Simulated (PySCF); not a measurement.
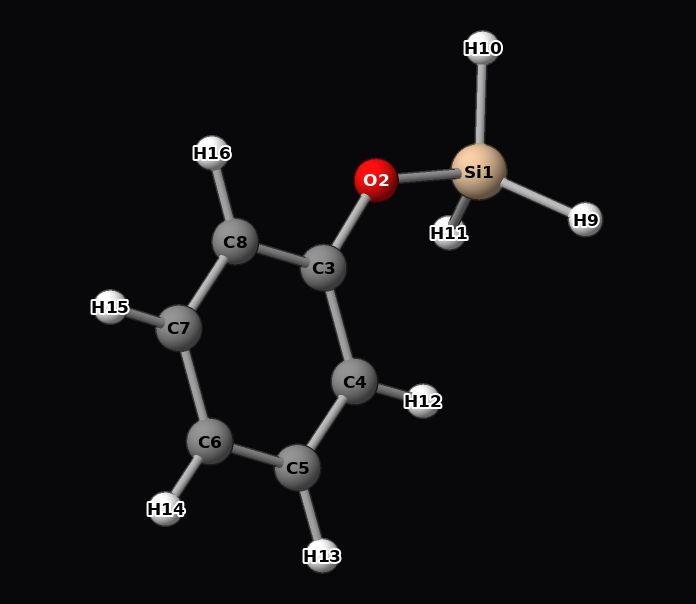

The questions are on isotropic NMR shieldings of the C atoms. Geometry: an end point of a reaction path computed with GFN2-xTB. Properties computed with GIAO PBE0/pcSseg-1 NMR shielding, non-relativistic, gas phase (PySCF 2.14.0).

Give the isotropic NMR shieldings of the C atoms atom by atom.

```tsv
atom	σ (ppm)
C3	24.6
C4	68.3
C5	52.4
C6	60.6
C7	51.2
C8	61.2
```

Timing: the PBE0/pcSseg-1 NMR shielding run behind this (16 atoms in its input) needed 41 s of wall time on one thread of Arm Neoverse N1, with a peak memory of 0.83 GiB. The host was shared with other jobs, which can slow a run.
